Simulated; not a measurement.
C4H8OSi (SMILES C=C(O)C(=C)[SiH3])

```xyz
14

C    -1.2671   -1.5443    0.3421
C     0.0029   -1.1200    0.2945
O     0.9997   -1.9796    0.6535
C     0.3985    0.2207   -0.1729
C     1.6554    0.4693   -0.5814
Si   -0.8455    1.6297   -0.1432
H    -1.5006   -2.5419    0.6964
H    -2.0792   -0.9260   -0.0210
H     1.7607   -1.4544    0.9386
H     2.4142   -0.3111   -0.6444
H     1.9684    1.4566   -0.9083
H    -2.0345    1.3313   -0.9892
H    -0.1675    2.8426   -0.6786
H    -1.3183    1.8980    1.2428
```

The calculation used an electronic-structure code, RKS PBE0-D4/6-31G*.

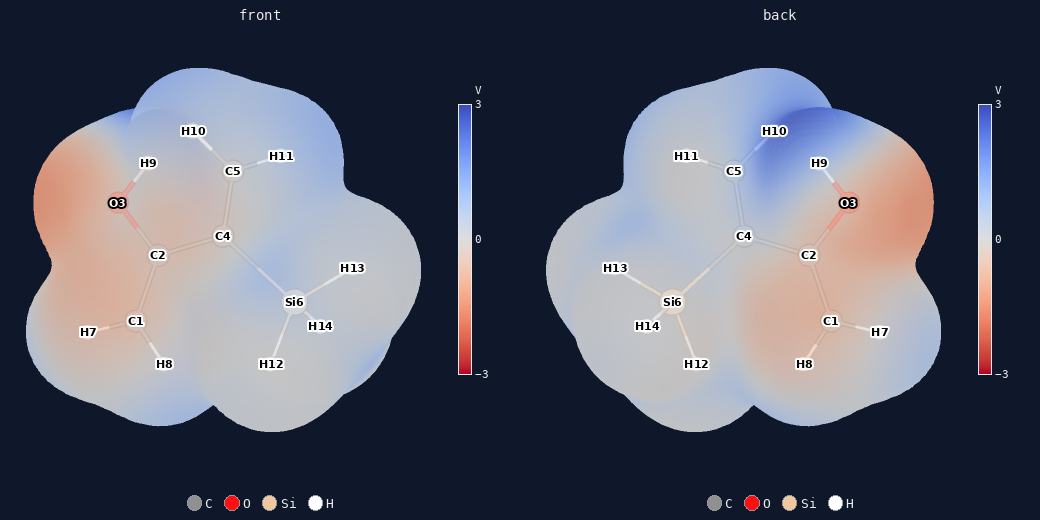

Figure 1. The electrostatic potential painted on the density surface at 0.002 e/bohr³, seen from the front and from behind; the colour scale runs from red (negative) to blue (positive).

### Describe the electrostatic potential map.

The most negative region (about −1.3 V) lies over O3, the most positive (about +2.5 V) over H9. O3 is a likely acceptor of a hydrogen bond.

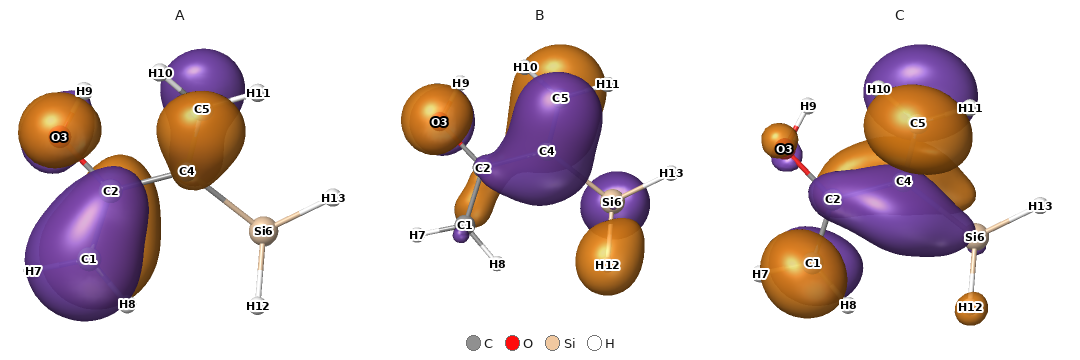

Figure 2. Three frontier orbitals at ±0.1 Å⁻³ᐟ² (orange and purple are the two phases), in no order.

### Order the three orbitals by energy and name them.

B is the HOMO−1 (−8.28 eV). It lies mainly on C4 (about 25 %), C5 (about 25 %), O3 (about 15 %) and Si6 (about 10 %). A is the HOMO (−6.40 eV). By Hirshfeld shares it lies mainly on C1 (about 40 %), C2 (about 20 %), O3 (about 15 %) and C5 (about 10 %). C is the LUMO (−0.87 eV). It lies mainly on C5 (about 30 %), C4 (about 20 %), C1 (about 15 %) and C2 (about 10 %).

### What is the HOMO–LUMO gap?

5.53 eV between the orbital energies.

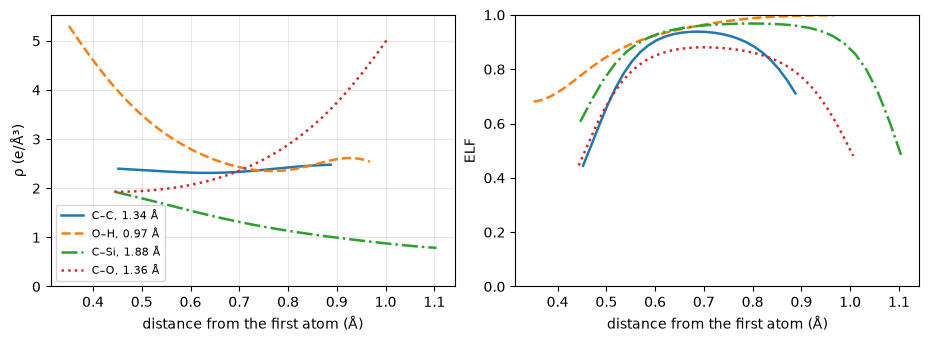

Figure 3. Total electron density and electron localisation function along straight lines between neighbouring atoms. The curves leave out the atomic cores.

### Compare the contacts.

C–C (1.34 Å): ρ at the midpoint is about 2.3 e/Å³; the ELF peaks at about 0.95 between the atoms (a multiple bond).
O–H (0.97 Å): ρ at the midpoint is about 3.6 e/Å³; the ELF climbs to about 1 towards the hydrogen, as it does in any bond to H; an ordinary covalent bond to hydrogen.
C–Si (1.88 Å): ρ is about 0.95 e/Å³ halfway; the ELF peaks at about 0.95 between the atoms, as expected for localised, covalent bonding.
C–O (1.36 Å): ρ at the midpoint is about 2.3 e/Å³, with its minimum of 1.9 e/Å³ about 0.5 Å from C; the ELF peaks at about 0.90 between the atoms (a polar covalent bond).

Time and hardware: the PBE0-D4/6-31G* relaxation behind this (14 atoms in its input) took 77 s of wall time on 2 threads of Arm Neoverse V1, with a peak memory of 0.26 GiB. Command: `dft run input.yaml --threads 2 --pin off --max-ram 3072MiB --backend cpu --events-out ev --progress --plain --runs-dir out`. The host was shared, and the program was a development build.
